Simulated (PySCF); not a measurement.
## Electronic structure of C₃H₇FO₃Si₂ in real space

Input file:

```
{"job": {"kind": "nmr", "xc": "PBE0", "basis": "pcSseg-1"}, "charge": 0, "multiplicity": 1}
O      1.379755     1.448280     0.277261
C      1.500050     0.245693     0.334041
O      2.692818    -0.354930     0.199118
C      0.373827    -0.690790     0.481686
Si    -0.209083    -1.034540    -1.335179
O     -1.110902     0.308358    -1.498812
Si    -1.546489     1.213636    -0.186202
C     -0.783849     0.048300     1.145363
F     -1.753048    -0.882431     1.510350
H      3.383118     0.311155     0.052717
H      0.674309    -1.585356     1.023892
H     -1.040323    -2.228512    -1.360475
H      0.863499    -0.956950    -2.313125
H     -2.998308     1.113776    -0.116438
H     -0.965007     2.532931    -0.305895
H     -0.467969     0.520323     2.080289
```

Run with:

```sh
OMP_NUM_THREADS=1 python probes_run.py task.json out
```

Geometry: GFN2-xTB.

Theory: PBE0/pcSseg-1, SCF density, gas phase, non-relativistic in PySCF.

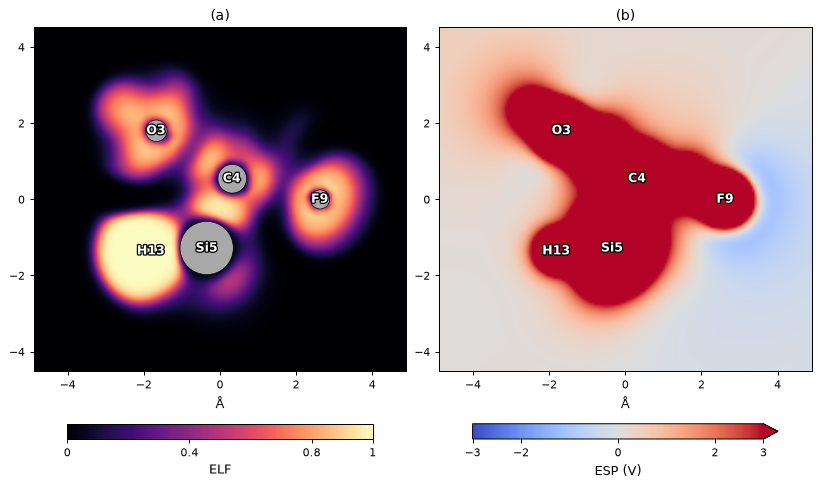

Figure 1. (a) electron localisation function; (b) electrostatic potential on the plane of atoms C4, Si5 and H13. Grey discs cover the atomic cores in the ELF map.

What do the fields say about this system?

Answer. Atoms in the plane: O, C, Si, F and H.
C–Si (1.94 Å): the ELF peaks at about 0.95 between the atoms (localised, covalent bonding).
The ELF also peaks beside F9 and O3, away from the bonds: lone-pair regions.
In this plane, outside the dense part of the molecule, the potential is most negative (−1.1 V) near F9.

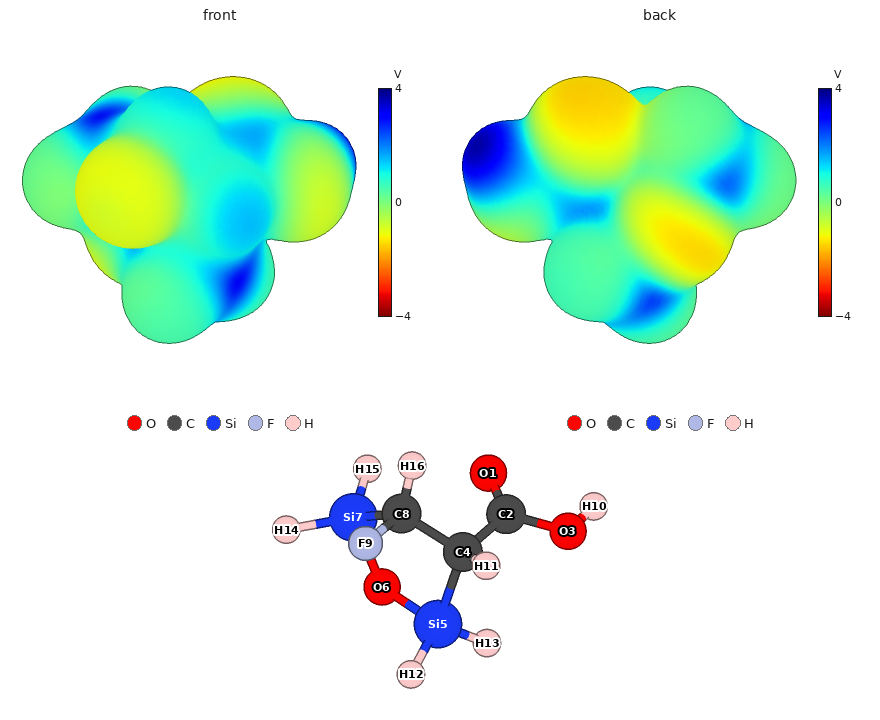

Figure 2. The electrostatic potential painted on the density surface at 0.004 e/bohr³, seen from the front and from behind; red is negative and blue positive. The bare structure is drawn below in the same view.

Where is the surface potential most negative and most positive?

Answer. The most negative region (about −1.5 V) lies over O1, the most positive (about +3.6 V) over H10. O1 is a likely acceptor of a hydrogen bond.

How polar is the molecule by this calculation?

Answer. Its dipole moment is 2.05 D.

The PBE0/pcSseg-1 NMR shielding run behind this (16 atoms in its input) took 52 s of wall time on one thread of Arm Neoverse V1, with a peak memory of 0.9 GiB. The host was shared with other jobs, which can slow a run.
